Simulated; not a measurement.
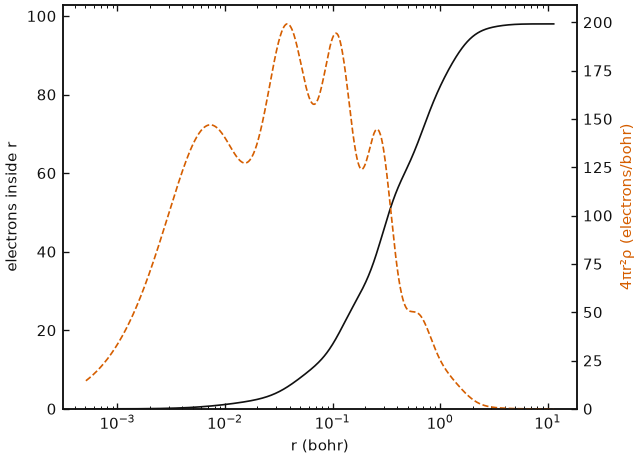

System: Es⁺ (Z = 99, 98 electrons), configuration [Rn] 5f11 7s1 (high spin). Theory: scalar-relativistic Kohn-Sham, revPBE, spin-polarised, spherical densities, point nucleus (computed with the in-house radial solver).

The plot shows the number of electrons inside radius r (solid) and the radial density 4πr²ρ (dashed).

What does the plot show?

The count levels off at 98 electrons. Half of them lie within 0.326 bohr, 90 % within 1.31 bohr and 99 % within 2.93 bohr. The radial density has minima at 0.0154, 0.0669 and 0.186 bohr, where the count stands at 1.8, 10.7 and 30.2; these part the shells that the density resolves.

Time and hardware: the run behind this took 0.56 s of wall time on one thread (processor not recorded).
